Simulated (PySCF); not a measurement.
## A study: C4H4Cl2, SMILES `ClC1=C(Cl)CC1`

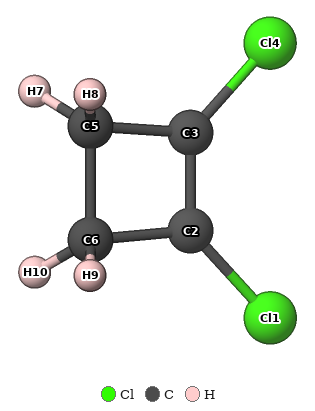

The molecule, with its atoms numbered as below. No frequency check shows the geometry to be a minimum.

Geometry (Å), atoms numbered from 1:

```
Cl1      1.8728    0.9571   -0.0000
C2       0.6673   -0.2418   -0.0001
C3      -0.6673   -0.2418    0.0001
Cl4     -1.8727    0.9571    0.0000
C5      -0.7750   -1.7464   -0.0003
C6       0.7750   -1.7464    0.0003
H7      -1.2338   -2.1707   -0.8897
H8      -1.2339   -2.1707    0.8897
H9       1.2338   -2.1707    0.8897
H10      1.2337   -2.1708   -0.8897
```

## 1. In an electric field

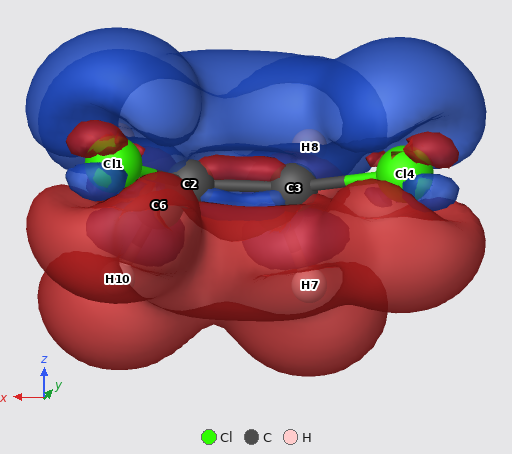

Change of the electron density in a uniform field of 0.21 V/Å, surfaces at ±0.0006 e/Å³ (red: gain, blue: loss).

PySCF calculation, PBE0/6-311+G**, gas phase; geometry: GFN2-xTB. The basis has diffuse s and p functions alone, which still leaves polarisabilities too small, most of all across bonds.

The field was applied in both directions; the picture shows the one opposite to the script's first.

Q: Along which Cartesian direction does the field point?

A: Along +z: electrons gather on the −z side, against the field.

Q: How large is the response?

A: The induced dipole is 0.46 D (along the field); α along this axis, from the fields in both directions, is 45 bohr³ (6.7 Å³).

## 2. Localised orbitals

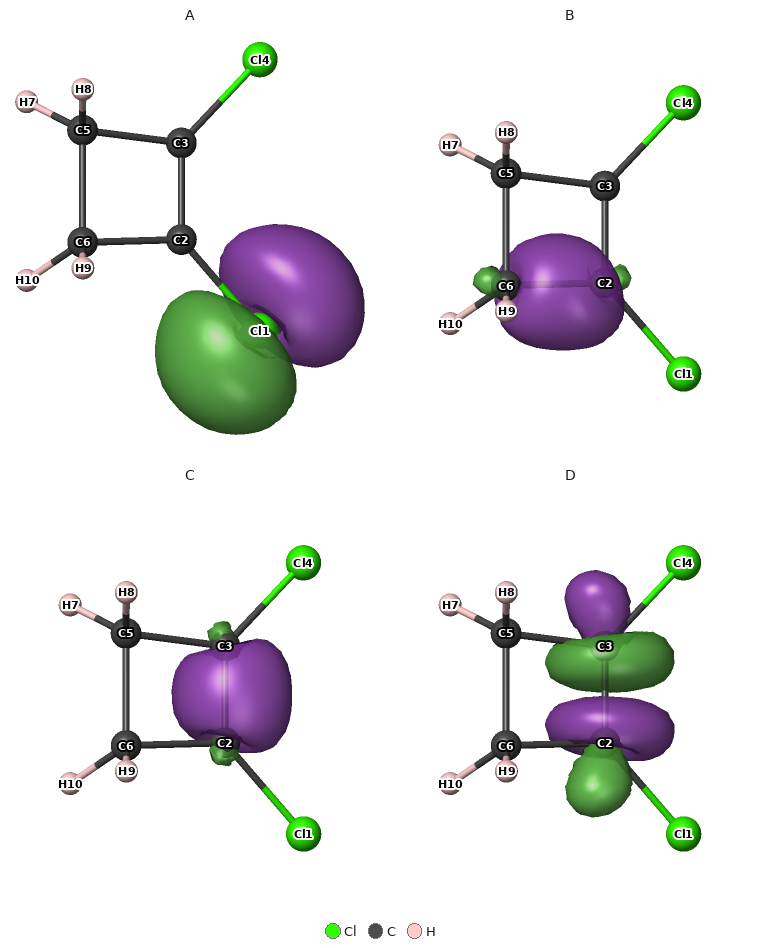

Intrinsic bond orbitals (IBO), occupied and valence-virtual; each surface holds about 80 % of the orbital's density. Energies are diagonal elements of the Fock matrix.

Level of theory: B3LYP/aug-cc-pVDZ (PySCF), at a geometry from GFN2-xTB.

Q: Identify each orbital.

A: By panel:
- A: lone pair on Cl1 (p-type) (Cl1 98 %; −9.3 eV)
- B: σ bond C2–C6 (C2 51 %, C6 48 %; −15.3 eV)
- C: σ bond C2–C3 (C2 50 %, C3 50 %; −18.1 eV)
- D: σ* orbital C3–C2 (C3 49 %, C2 49 %; 15.4 eV)

Q: Which has the smallest and which the largest spatial spread?

A: Smallest: C (0.75 Å); largest: A (1.11 Å).

Q: How do all the valence pairs divide up?

A: 17 pairs: 10 σ bonds, 6 lone pairs and 1 two-centre π bond.

## 3. Magnetic shielding

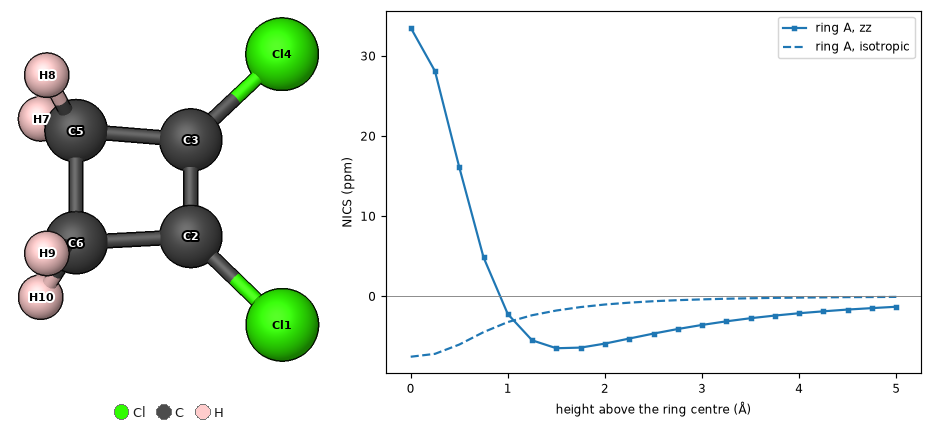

GIAO NICS scans along the ring normals; ring A: 4-membered ring C2/C3/C5/C6.

Method: B3LYP/6-311G**; geometry: GFN2-xTB; program: PySCF.

Q: Read the scans.

A: Ring A is neither clearly shielded nor deshielded above its centre; an sp³ atom breaks the ring's conjugation, so the values mix its σ bonds and separate π bonds and show no closed π ring current: NICSzz reaches +33.5 ppm at 0.00 Å; NICS(0) = −7.6, NICS(1) = −3.2, NICS(1)zz = −2.2 ppm.

Q: What absolute proton shieldings does the same calculation give?

A: 29.8 ppm for all of them.

The PySCF runs shown took 50 s, 25 s and 44 s on 1 thread of Arm Neoverse V2 (shared host).
